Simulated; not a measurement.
**Run report: CH8BNSn, single-point calculation**

- system: CH8BNSn, SMILES CN[BH][SnH3]
- method: RKS r2SCANh-d3bj/def2-mTZVP

The geometry comes from this level: PBE0-D4/def2-TZVP.

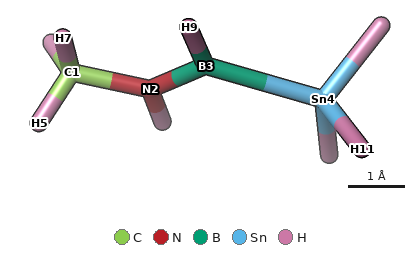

Fig. 1: The input geometry (stick view, seen at a tilt; atoms are numbered from 1 in the order of the input). Sticks mark near contacts. Bond lengths as drawn: B–H 1.20 Å, B–N 1.38 Å, B–Sn 2.25 Å, C–H 1.09 Å, C–N 1.45 Å, H–N 1.01 Å and H–Sn 1.71 to 1.72 Å.

## Input
```yaml
crystal:
  periodic: [true, true, true]
  atoms:
    - {symbol: C, position_ang: [-0.412641, 2.153273, 0.345639]}
    - {symbol: N, position_ang: [-0.415402, 0.709876, 0.228367]}
    - {symbol: B, position_ang: [0.614526, -0.080518, -0.242990]}
    - {symbol: Sn, position_ang: [0.358403, -2.310784, -0.325803]}
    - {symbol: H, position_ang: [-0.558677, 2.466653, 1.383382]}
    - {symbol: H, position_ang: [-1.204412, 2.601618, -0.261450]}
    - {symbol: H, position_ang: [0.547305, 2.534839, 0.000055]}
    - {symbol: H, position_ang: [-1.278143, 0.284388, 0.533793]}
    - {symbol: H, position_ang: [1.624453, 0.459278, -0.596928]}
    - {symbol: H, position_ang: [0.485950, -2.944511, -1.911273]}
    - {symbol: H, position_ang: [1.507070, -3.156509, 0.621126]}
    - {symbol: H, position_ang: [-1.191331, -2.772804, 0.260085]}
basis:
  gaussian: {orbitals: def2-mTZVP}
hamiltonian: {xc: {name: r2SCANh}, dispersion: d3bj}
output: {forces: true}
```

Hardware: 4 threads of Arm Neoverse V2, 23 GiB of memory available, shared host.

Launch command:
```bash
dft run in.yaml --threads 4 --pin off --events-out ev --progress --plain --max-ram 10444MiB
```

## Output
```
Error: YAML parse error: error: line 2 column 3: crystal: missing field `lattice` (a structure is typed as `lattice` and `atoms`, a molecule's as `atoms` in Å alone, or read from a run's directory, `checkpoint`)
 --> <input>:2:3
  |
1 | crystal:
2 |   periodic: [true, true, true]
  |   ^ crystal: missing field `lattice` (a structure is typed as `lattice` and `atoms`, a molecule's as `atoms` in Å alone, or read from a run's directory, `checkpoint`)
3 |   atoms:
4 |     - {symbol: C, position_ang: [-0.412641, 2.153273, 0.345639]}
  |
```

## Outcome

```tsv
quantity	value
outcome	refused by the program
```

## Diagnosis

This input holds a deliberate fault: periodic. The program refused the input: “YAML parse error: error: line 2 column 3: crystal: missing field `lattice` (a structure is typed as `lattice` and `atoms`, a molecule's as `atoms` in Å alone, or read from a run's directory, `checkpoint`) --> <input>:2:3 | 1 | crystal: 2 | periodic: [true, true, true] | ^ crystal: missing field `lattice` (a structure …”

Run time: the run behind this (12 atoms in its input) lasted 0.05 s of wall time on 4 threads of Arm Neoverse V2. The machine was shared, and the program was a development build.
